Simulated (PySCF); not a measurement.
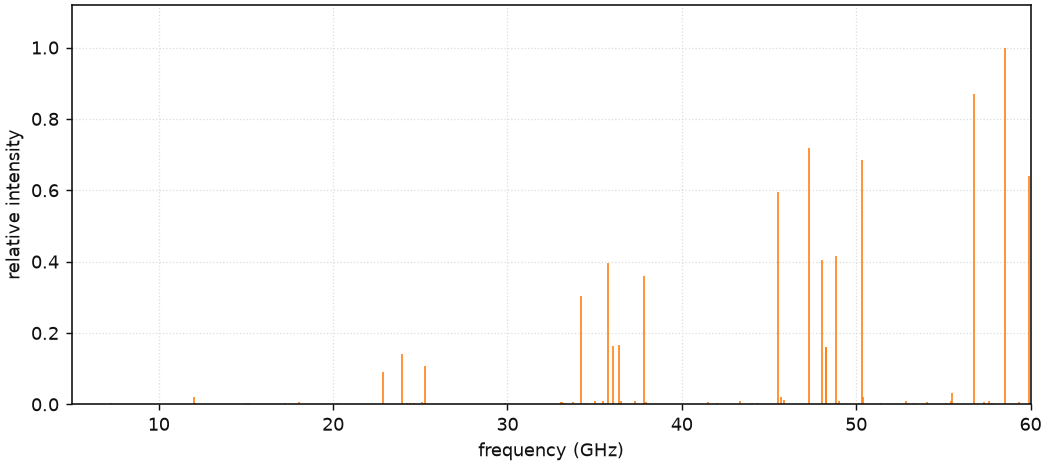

Simulated rotational absorption lines between 5 and 60 GHz at 8 K: rigid rotor with the equilibrium constants and dipole of one optimised conformer (PBE0-D3(BJ)/def2-SVP, PySCF 2.14.0), commonest isotopes; no centrifugal distortion, hyperfine structure, internal rotation or nuclear-spin weights; lines within 1 MHz of each other are summed.

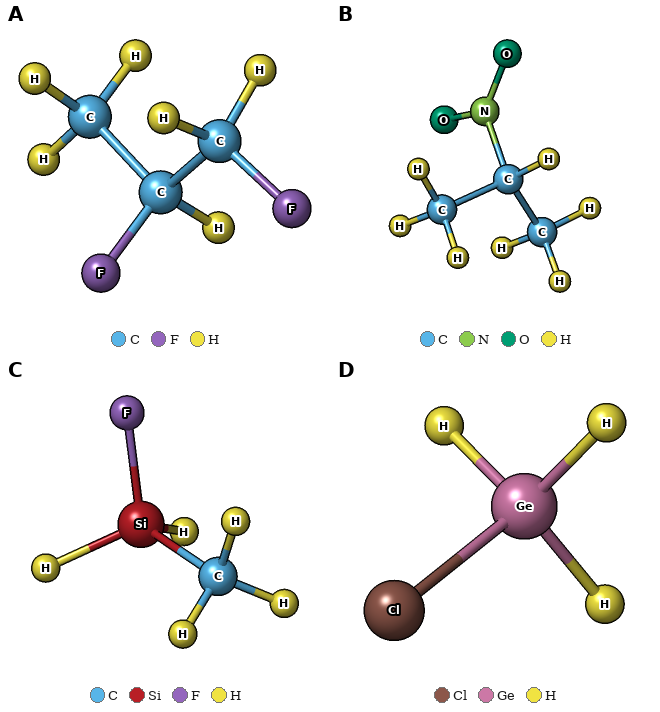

Question: Which molecule gives this spectrum? Choose among the lettered structures.

Answer: Structure C, CH₅FSi, SMILES C[SiH2]F. Rotational constants A, B, C = 19.24, 6.616, 5.407 GHz, |μa|, |μb|, |μc| = 1.80, 0.39, 0.00 D.

Known limits of this run: coarse grid, loose stop and no frequency check, small forces are noise and the end may be a saddle.

Run times: 4 timed runs behind this (PBE0-D3(BJ)/def2-SVP geometry optimisation; inputs of 5 to 13 atoms) took 4.1 to 44 s of wall time each, on one thread of various Arm Neoverse and Intel Xeon processors. The hosts were shared with other jobs, which can slow a run.
